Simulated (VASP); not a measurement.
# GaAs beside ZnSe: band line-up

The map shows the density of states layer by layer in a superlattice of GaAs and ZnSe, 24 atoms joined at (110) planes. An LDA calculation by VASP (a plane-wave cutoff of 420 eV and 6 × 4 × 1 k-points). The diagram gives the band edges of the two bulk crystals, lined up by the potentials at the atomic cores on either side of the contact; the numbers are gaps in eV. For HSE06 the line-up is the same and the bulk edges are recomputed.

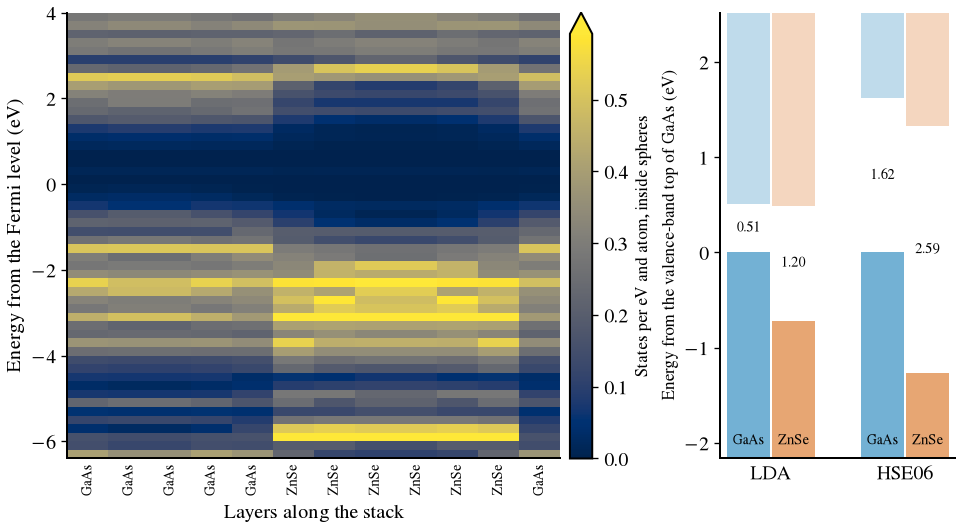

LDA puts the valence-band top of ZnSe 0.72 eV below that of GaAs and its conduction-band bottom 0.02 eV below. HSE06 puts the valence-band top of ZnSe 1.27 eV below that of GaAs and its conduction-band bottom 0.30 eV below. So the choice of functional moves these offsets by up to 0.5 eV. Where a computed gap is too small, the real conduction edge lies higher than drawn, which can change the order of the edges. The superlattice itself has a gap of 0.56 eV; its lowest empty states are too few to show in the map. Both share the in-plane lattice of GaAs. Spin–orbit coupling is left out.

Cost of the run (VASP, SCF and DOS, LDA, ZnGaAsSe, 24 atoms, k-mesh 6×4×1, cutoff 420 eV): 1.9 min of wall time on 8 MPI ranks of Intel Xeon 6975P-C (Granite Rapids), shared host.
